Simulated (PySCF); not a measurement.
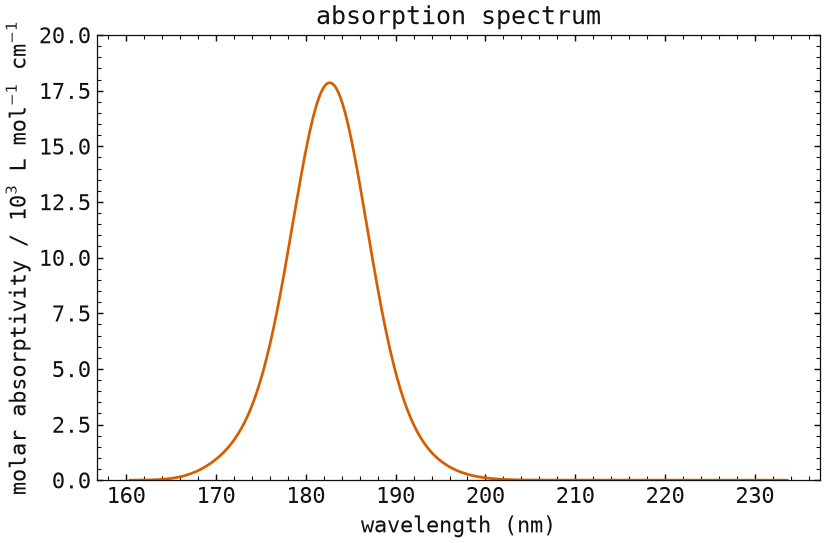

Vertical TDDFT excitations, PBE0/def2-SVPD, PySCF, at a GFN2-xTB geometry (no frequency check), gas phase. The lowest 6 singlet states are shown; each is broadened by a Gaussian of 1/e half-width 0.20 eV.

Which molecule gives this spectrum?
A. C₃H₁₀OSeSi, SMILES CC(C)O[SiH2][SeH]
B. C₃H₆ (propene), SMILES C=CC
C. CH₆ClGeP, SMILES [PH2][GeH2][CH2]Cl, singlet
D. C₅H₇FSe, SMILES C[C@H]1CC=C(F)[Se]1

Answer. C. Its lowest singlet lies at 6.51 eV (f = 0.013) and the brightest of those computed is S2 at 6.76 eV (183 nm), f = 0.169, mainly HOMO → LUMO+1 (53 %).

Known limits of this run: the tight-binding geometry is rougher than a DFT one and adds to the error; one conformer of a flexible molecule; core orbitals are frozen in the response.

Timing: 4 timed runs behind this (TDDFT PBE0/def2-SVPD; inputs of 9 to 16 atoms) took 3.8 to 41 s of wall time each, on one thread of Arm Neoverse V1 or Arm Neoverse V2. The hosts were shared with other jobs, which can slow a run.
